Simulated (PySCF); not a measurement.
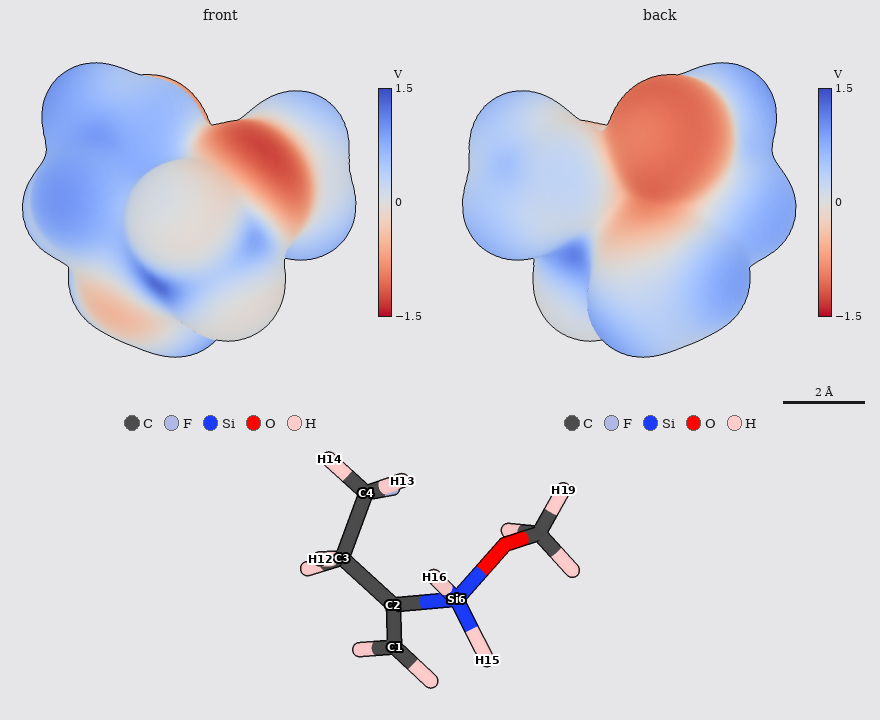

*C5H11FOSi. The electrostatic potential painted on the density surface at 0.002 e/bohr³, seen from the front and from behind; the colour scale runs from red (negative) to blue (positive). The bare structure is drawn below in the same view.*

Geometry: GFN2-xTB.

Level of theory: PySCF, PBE0/def2-SVPD, SCF density, gas phase.

```yaml
atoms:
  - { symbol: C, position_ang: [-0.3356, -1.2957, -1.6462] }
  - { symbol: C, position_ang: [-0.4371, -0.9877, -0.3601] }
  - { symbol: C, position_ang: [-1.7546, -0.5166, 0.1978] }
  - { symbol: C, position_ang: [-1.6791, 0.9281, 0.6791] }
  - { symbol: F, position_ang: [-1.3818, 1.7693, -0.3703] }
  - { symbol: Si, position_ang: [1.0604, -1.0500, 0.8083] }
  - { symbol: O, position_ang: [1.6862, 0.4223, 1.0895] }
  - { symbol: C, position_ang: [2.1094, 1.3872, 0.1692] }
  - { symbol: H, position_ang: [-1.1722, -1.2300, -2.3269] }
  - { symbol: H, position_ang: [0.5934, -1.6299, -2.0779] }
  - { symbol: H, position_ang: [-2.5361, -0.5949, -0.5625] }
  - { symbol: H, position_ang: [-2.0350, -1.1334, 1.0543] }
  - { symbol: H, position_ang: [-0.8885, 1.0646, 1.4218] }
  - { symbol: H, position_ang: [-2.6397, 1.2668, 1.0817] }
  - { symbol: H, position_ang: [2.0424, -1.9512, 0.1980] }
  - { symbol: H, position_ang: [0.6848, -1.3866, 2.1759] }
  - { symbol: H, position_ang: [2.9797, 1.0341, -0.3883] }
  - { symbol: H, position_ang: [1.3129, 1.6284, -0.5379] }
  - { symbol: H, position_ang: [2.3807, 2.2842, 0.7270] }
```

### Which sites attract a positive test charge, and which a negative one?

A positive charge is drawn to the negative regions and a negative charge to the positive ones. The most negative region (about −1.2 V) lies over O7, the most positive (about +1.1 V) over Si6. O7 is a likely acceptor of a hydrogen bond.

### How polar is the molecule by this calculation?

Its dipole moment is 1.02 D.

Timing: the TDDFT PBE0/def2-SVPD run behind this (19 atoms in its input) took 59 s (wall time) on one thread of Arm Neoverse V2, with a peak memory of 1.1 GiB. The host was shared with other jobs, which can slow a run.
